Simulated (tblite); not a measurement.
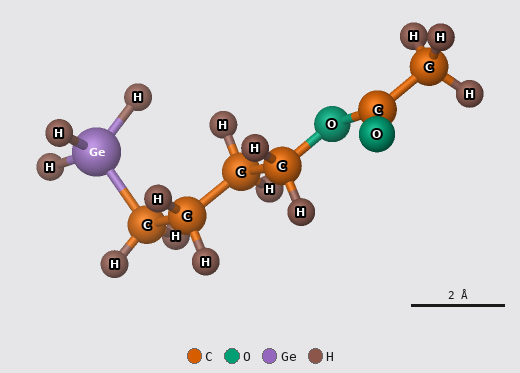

The starting structure (ball-and-stick view, seen at a tilt). Sticks mark near contacts.

# C$_{6}$H$_{14}$GeO$_{2}$: geometry relaxation (part 1 of 2)

C$_{6}$H$_{14}$GeO$_{2}$, SMILES CC(=O)OCCC[CH2][GeH3], computed with GFN2-xTB geometry optimisation, gas phase (tblite 0.8.0).

### Input file
```
{"job": {"xc": "GFN2-xTB", "basis": "xTB", "kind": "relax"}, "charge": 0, "multiplicity": 1}
C      4.335900     1.003200    -0.390100
C      3.294300     0.230800     0.347800
O      3.652600    -0.474000     1.354200
O      1.971100     0.247300    -0.088500
C      0.940100    -0.497000     0.579400
C     -0.389300    -0.261900    -0.152200
C     -1.525000    -1.030300     0.523700
C     -2.850700    -0.867400    -0.209400
Ge    -3.618600     0.904100     0.040300
H      5.064800     1.432900     0.322200
H      3.840500     1.833600    -0.948200
H      4.843700     0.336000    -1.106000
H      1.186900    -1.577400     0.564100
H      0.861500    -0.157800     1.625500
H     -0.287000    -0.584500    -1.204100
H     -0.608400     0.828200    -0.129400
H     -1.266600    -2.111800     0.546400
H     -1.643400    -0.702500     1.581000
H     -3.583500    -1.608100     0.191900
H     -2.722000    -1.067100    -1.293000
H     -3.705700     1.230800     1.558600
H     -2.752900     1.974400    -0.672800
H     -5.042900     0.945300    -0.555700
```

The first line tells a small driver script what to run in tblite; the rest is the geometry in Å.

Command:
```bash
OMP_NUM_THREADS=1 python <driver script> task.json out
```

### Log
```
step      E/eV     max force
  0    -817.06160    4.976
  1    -817.27385    5.266
  2    -817.44357    0.852
  3    -817.48394    0.589
  4    -817.53808    0.426
  5    -817.54811    0.293
  6    -817.57233    0.325
  7    -817.58368    0.413
  8    -817.60193    0.382
  9    -817.61118    0.245
 10    -817.61799    0.176
 11    -817.62189    0.155
 12    -817.62439    0.103
 13    -817.62554    0.067
 14    -817.62630    0.069
 15    -817.62707    0.075
 16    -817.62787    0.060
 17    -817.62856    0.061
 18    -817.62916    0.049
 19    -817.62975    0.071
 20    -817.63031    0.067
 21    -817.63072    0.042
 22    -817.63099    0.032
 23    -817.63099    0.032
 24    -817.63109    0.025
 25    -817.63129    0.046
 26    -817.63135    0.048
 27    -817.63145    0.038
 28    -817.63168    0.020
 29    -817.63173    0.021
 30    -817.63192    0.027
 31    -817.63205    0.028
 32    -817.63225    0.035
 33    -817.63243    0.032
 34    -817.63265    0.036
 35    -817.63288    0.042
 36    -817.63314    0.037
 37    -817.63338    0.035
 38    -817.63359    0.029
 39    -817.63380    0.032
 40    -817.63403    0.033
 41    -817.63428    0.039
 42    -817.63454    0.044
 43    -817.63479    0.044
 44    -817.63501    0.035
 45    -817.63520    0.028
 46    -817.63533    0.028
 47    -817.63544    0.026
 48    -817.63556    0.028
 49    -817.63571    0.028
 50    -817.63590    0.034
 51    -817.63614    0.037
 52    -817.63644    0.053
 53    -817.63678    0.052
 54    -817.63709    0.037
 55    -817.63732    0.035
 56    -817.63751    0.035
 57    -817.63770    0.046
 58    -817.63790    0.038
 59    -817.63809    0.031
 60    -817.63827    0.034
 61    -817.63845    0.033
 62    -817.63864    0.038
 63    -817.63880    0.026
 64    -817.63891    0.027
 65    -817.63901    0.025
 66    -817.63912    0.028
 67    -817.63924    0.033
 68    -817.63934    0.023
 69    -817.63942    0.022
 70    -817.63950    0.022
 71    -817.63960    0.025
 72    -817.63971    0.028
 73    -817.63980    0.020
 74    -817.63988    0.019
 75    -817.63995    0.021
 76    -817.64002    0.022
 77    -817.64008    0.018
 78    -817.64012    0.015
 79    -817.64016    0.017
 80    -817.64021    0.019
 81    -817.64026    0.025
 82    -817.64033    0.022
 83    -817.64039    0.018
 84    -817.64045    0.016
 85    -817.64053    0.022
 86    -817.64060    0.027
 87    -817.64067    0.024
 88    -817.64075    0.023
 89    -817.64082    0.021
 90    -817.64088    0.029
 91    -817.64094    0.033
 92    -817.64100    0.028
 93    -817.64108    0.020
 94    -817.64116    0.017
 95    -817.64122    0.023
 96    -817.64129    0.024
 97    -817.64135    0.016
 98    -817.64140    0.015
 99    -817.64146    0.023
100    -817.64153    0.029
101    -817.64163    0.030
102    -817.64172    0.021
103    -817.64179    0.015
104    -817.64183    0.013
105    -817.64188    0.015
106    -817.64193    0.018
107    -817.64198    0.013
108    -817.64200    0.010
109    -817.64202    0.010
110    -817.64204    0.009
111    -817.64206    0.008
112    -817.64208    0.010
113    -817.64210    0.011
114    -817.64213    0.013
115    -817.64216    0.015
116    -817.64219    0.013
117    -817.64223    0.015
118    -817.64226    0.017
119    -817.64231    0.022
120    -817.64235    0.022
121    -817.64239    0.016
122    -817.64242    0.014
123    -817.64245    0.010
124    -817.64247    0.015
125    -817.64250    0.015
126    -817.64253    0.011
127    -817.64256    0.009
128    -817.64258    0.009
129    -817.64260    0.012
130    -817.64261    0.013
131    -817.64263    0.011
132    -817.64265    0.010
133    -817.64267    0.012
134    -817.64270    0.014
135    -817.64274    0.012
136    -817.64276    0.009
137    -817.64278    0.010
138    -817.64280    0.009
139    -817.64281    0.010
140    -817.64283    0.007
141    -817.64284    0.006
142    -817.64285    0.007
143    -817.64286    0.005
144    -817.64286    0.006
145    -817.64287    0.005
146    -817.64288    0.005
147    -817.64288    0.006
148    -817.64289    0.007
149    -817.64290    0.007
150    -817.64290    0.006
151    -817.64291    0.007
152    -817.64292    0.007
153    -817.64293    0.009
154    -817.64294    0.009
155    -817.64296    0.009
156    -817.64297    0.009
157    -817.64299    0.012
158    -817.64300    0.013
159    -817.64301    0.007
160    -817.64302    0.008
161    -817.64304    0.008
162    -817.64306    0.009
163    -817.64307    0.009
164    -817.64308    0.006
165    -817.64309    0.007
166    -817.64311    0.010
167    -817.64312    0.011
168    -817.64313    0.008
169    -817.64314    0.006
170    -817.64315    0.007
171    -817.64316    0.007
172    -817.64317    0.006
173    -817.64317    0.004
```

### Trajectory as extended XYZ (Å, eV, eV/Å), 12 frames, from step=0 to step=173
```
23
Properties=species:S:1:pos:R:3:forces:R:3 step=0 energy=-817.06160
C     4.3359    1.0032   -0.3901   -0.7400   0.9970  -0.7270
C     3.2943    0.2308    0.3478   -0.2450  -3.2460   3.7630
O     3.6526   -0.4740    1.3542   -1.7560   2.4170  -3.5010
O     1.9711    0.2473   -0.0885    1.9750   0.3370   0.2370
C     0.9401   -0.4970    0.5794    0.2980  -0.0960  -0.0380
C    -0.3893   -0.2619   -0.1522    0.1870   0.3790   0.0480
C    -1.5250   -1.0303    0.5237    0.1640  -0.5760   0.2840
C    -2.8507   -0.8674   -0.2094   -0.2230  -0.5860  -0.1250
Ge   -3.6186    0.9041    0.0403   -0.3410   0.8310   0.0830
H     5.0648    1.4329    0.3222   -0.4200  -0.4520  -0.3900
H     3.8405    1.8336   -0.9482    0.4640  -0.6030   0.2600
H     4.8437    0.3360   -1.1060   -0.1800   0.3170   0.3740
H     1.1869   -1.5774    0.5641    0.0570   0.4060   0.0860
H     0.8615   -0.1578    1.6255    0.1260  -0.1320  -0.2120
H    -0.2870   -0.5845   -1.2041   -0.0510   0.1770   0.4240
H    -0.6084    0.8282   -0.1294    0.0870  -0.5800  -0.1040
H    -1.2666   -2.1118    0.5464   -0.0120   0.4990   0.0340
H    -1.6434   -0.7025    1.5810    0.1280  -0.1270  -0.5860
H    -3.5835   -1.6081    0.1919    0.4870   0.3660  -0.3520
H    -2.7220   -1.0671   -1.2930   -0.0800  -0.0410   0.5730
H    -3.7057    1.2308    1.5586    0.0320  -0.0560  -0.7360
H    -2.7529    1.9744   -0.6728   -0.4940  -0.3340   0.3600
H    -5.0429    0.9453   -0.5557    0.5380   0.1010   0.2460
23
Properties=species:S:1:pos:R:3:forces:R:3 step=15 energy=-817.62707
C     4.2330    0.9854   -0.3813   -0.0120  -0.0030   0.0040
C     3.2323    0.1711    0.3967    0.0320  -0.0010   0.0130
O     3.4960   -0.5076    1.3547   -0.0310   0.0190  -0.0380
O     1.9998    0.2814   -0.1125    0.0150  -0.0370   0.0630
C     0.9865   -0.4710    0.5595   -0.0410  -0.0200   0.0170
C    -0.3467   -0.2589   -0.1426   -0.0230   0.0160  -0.0270
C    -1.4739   -1.0480    0.5176    0.0220   0.0010   0.0240
C    -2.8101   -0.8684   -0.2014    0.0560  -0.0320   0.0180
Ge   -3.6135    0.9236    0.0272    0.0220   0.0170   0.0030
H     4.9694    1.3945    0.3060   -0.0160   0.0000  -0.0330
H     3.7346    1.7770   -0.9319    0.0010  -0.0190   0.0010
H     4.7479    0.3284   -1.0813   -0.0260   0.0240   0.0140
H     1.2744   -1.5291    0.5542   -0.0180  -0.0050  -0.0080
H     0.9439   -0.1436    1.6047   -0.0250   0.0010   0.0010
H    -0.2460   -0.5639   -1.1853    0.0070  -0.0030  -0.0310
H    -0.5889    0.8057   -0.1267   -0.0030   0.0340   0.0000
H    -1.2050   -2.1082    0.5373   -0.0090   0.0050  -0.0370
H    -1.5794   -0.7209    1.5549    0.0150  -0.0070   0.0320
H    -3.5210   -1.6011    0.1893   -0.0030   0.0300   0.0090
H    -2.6920   -1.0904   -1.2634    0.0070   0.0210  -0.0040
H    -3.7083    1.2700    1.4795    0.0110   0.0000  -0.0080
H    -2.8380    2.0165   -0.6364   -0.0040  -0.0050  -0.0090
H    -4.9999    0.9846   -0.5333    0.0220  -0.0340  -0.0050
23
Properties=species:S:1:pos:R:3:forces:R:3 step=31 energy=-817.63205
C     4.2191    0.9836   -0.3825    0.0100   0.0130  -0.0110
C     3.2325    0.1673    0.4076   -0.0050  -0.0070   0.0270
O     3.5041   -0.5127    1.3617   -0.0180  -0.0090  -0.0050
O     1.9977    0.2807   -0.0921   -0.0090   0.0000  -0.0100
C     0.9794   -0.4724    0.5670   -0.0090  -0.0030   0.0020
C    -0.3467   -0.2522   -0.1453    0.0000   0.0010   0.0070
C    -1.4642   -1.0528    0.5142   -0.0030  -0.0010  -0.0070
C    -2.8010   -0.8651   -0.1957   -0.0090   0.0200   0.0040
Ge   -3.5984    0.9303    0.0261    0.0140  -0.0120   0.0000
H     4.9603    1.4027    0.2912    0.0150   0.0100  -0.0010
H     3.7077    1.7663   -0.9318   -0.0130   0.0160  -0.0110
H     4.7279    0.3277   -1.0857    0.0090  -0.0090  -0.0100
H     1.2620   -1.5318    0.5561   -0.0060  -0.0030   0.0010
H     0.9263   -0.1509    1.6135   -0.0150  -0.0030   0.0030
H    -0.2443   -0.5507   -1.1907    0.0150   0.0060   0.0110
H    -0.5935    0.8122   -0.1223    0.0130   0.0030   0.0080
H    -1.1925   -2.1122    0.5113   -0.0070  -0.0060  -0.0090
H    -1.5594   -0.7415    1.5582   -0.0020  -0.0180  -0.0030
H    -3.5191   -1.5884    0.1983    0.0050   0.0050   0.0030
H    -2.6910   -1.0842   -1.2597    0.0120  -0.0040   0.0140
H    -3.6916    1.2906    1.4745    0.0020   0.0020  -0.0050
H    -2.8359    2.0231   -0.6514   -0.0020  -0.0050  -0.0150
H    -4.9841    0.9574   -0.5367    0.0050   0.0040   0.0050
23
Properties=species:S:1:pos:R:3:forces:R:3 step=47 energy=-817.63544
C     4.1982    0.9917   -0.3944    0.0040  -0.0040   0.0050
C     3.2321    0.1713    0.4191   -0.0100  -0.0080   0.0000
O     3.5235   -0.5176    1.3605   -0.0020   0.0030  -0.0050
O     1.9879    0.2891   -0.0547   -0.0100   0.0000  -0.0150
C     0.9765   -0.4772    0.5995   -0.0090   0.0080  -0.0080
C    -0.3454   -0.2475   -0.1181   -0.0050  -0.0010   0.0020
C    -1.4619   -1.0815    0.4989    0.0040  -0.0020   0.0050
C    -2.8028   -0.8621   -0.1932    0.0090  -0.0130   0.0020
Ge   -3.5730    0.9462    0.0079    0.0160  -0.0200  -0.0020
H     4.9489    1.4247    0.2599    0.0050   0.0080   0.0010
H     3.6684    1.7639   -0.9429    0.0030  -0.0040   0.0090
H     4.6995    0.3312   -1.0995    0.0060   0.0060  -0.0060
H     1.2623   -1.5359    0.5764   -0.0030   0.0140  -0.0020
H     0.9176   -0.1676    1.6494    0.0030  -0.0040  -0.0060
H    -0.2259   -0.5068   -1.1720    0.0020   0.0020   0.0040
H    -0.5998    0.8142   -0.0609   -0.0060  -0.0060   0.0140
H    -1.1912   -2.1396    0.4345   -0.0050   0.0000   0.0110
H    -1.5509   -0.8299    1.5589   -0.0190   0.0010   0.0020
H    -3.5290   -1.5682    0.2168   -0.0040  -0.0050  -0.0100
H    -2.7093   -1.0932   -1.2562    0.0020   0.0010   0.0000
H    -3.6324    1.3513    1.4449    0.0200   0.0110   0.0080
H    -2.8253    2.0070   -0.7321    0.0070   0.0110  -0.0050
H    -4.9727    0.9636   -0.5171   -0.0080   0.0030  -0.0040
23
Properties=species:S:1:pos:R:3:forces:R:3 step=62 energy=-817.63864
C     4.1775    1.0021   -0.4019    0.0070   0.0020  -0.0030
C     3.2167    0.1736    0.4108    0.0260   0.0040  -0.0240
O     3.5176   -0.5256    1.3417   -0.0070   0.0080  -0.0050
O     1.9672    0.2962   -0.0486    0.0190  -0.0060   0.0190
C     0.9677   -0.4747    0.6190   -0.0010  -0.0060   0.0020
C    -0.3644   -0.2411   -0.0748   -0.0060   0.0010  -0.0020
C    -1.4701   -1.1151    0.5035   -0.0050  -0.0010   0.0060
C    -2.7992   -0.8777   -0.2031   -0.0030  -0.0160  -0.0010
Ge   -3.5215    0.9515   -0.0172   -0.0260   0.0270  -0.0080
H     4.9280    1.4372    0.2522   -0.0150   0.0020   0.0030
H     3.6432    1.7740   -0.9468    0.0030  -0.0090   0.0130
H     4.6846    0.3493   -1.1106   -0.0140   0.0010   0.0050
H     1.2543   -1.5326    0.5839   -0.0020  -0.0020  -0.0080
H     0.9309   -0.1724    1.6719   -0.0130  -0.0070  -0.0040
H    -0.2488   -0.4509   -1.1401    0.0130   0.0010  -0.0020
H    -0.6388    0.8120    0.0316    0.0060   0.0030   0.0030
H    -1.1907   -2.1683    0.4071    0.0170   0.0070   0.0000
H    -1.5790   -0.9019    1.5699   -0.0030   0.0140   0.0060
H    -3.5446   -1.5685    0.1965   -0.0090  -0.0090   0.0120
H    -2.6964   -1.1131   -1.2641   -0.0010   0.0090  -0.0110
H    -3.4958    1.4101    1.4060    0.0110  -0.0100  -0.0040
H    -2.7972    1.9783   -0.8283    0.0060  -0.0150  -0.0050
H    -4.9461    0.9845   -0.4729   -0.0030   0.0030   0.0090
```

Run time: the GFN2-xTB geometry optimisation behind this (23 atoms in its input) took 1.5 s (wall time) on one thread of Arm Neoverse V1. The host was shared, so the time is rough.
